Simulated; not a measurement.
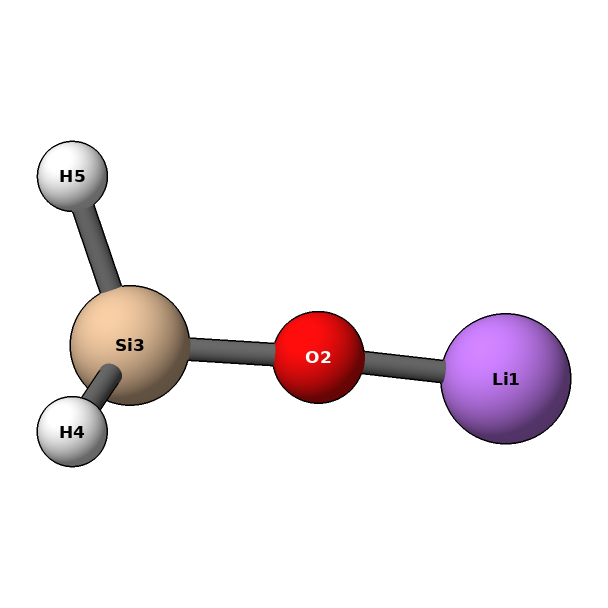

The questions are on Mulliken charges. State: neutral, doublet. The geometry was computed by an optimisation with PBE0-D4/def2-TZVP. No frequency run is at hand to confirm it as a minimum. Level of theory: UKS PBE0-D4/def2-TZVP.

> Which atom carries the highest charge (most positive or least negative)?

Li1 (0.78 e).

> And the lowest?

O2 (−0.83 e).

List the Mulliken charges.

| atom | value (e) |
| --- | --- |
| Li1 | 0.78 |
| O2 | −0.83 |
| Si3 | 0.20 |
| H4 | −0.07 |
| H5 | −0.07 |

Mulliken values depend strongly on the basis set and can even reverse the polarity of a bond.

Time and hardware: the PBE0-D4/def2-TZVP run behind this (5 atoms in its input) needed 15 s of wall time on 2 threads of Arm Neoverse V2. The host was shared, so the time is rough. The program was a development build.
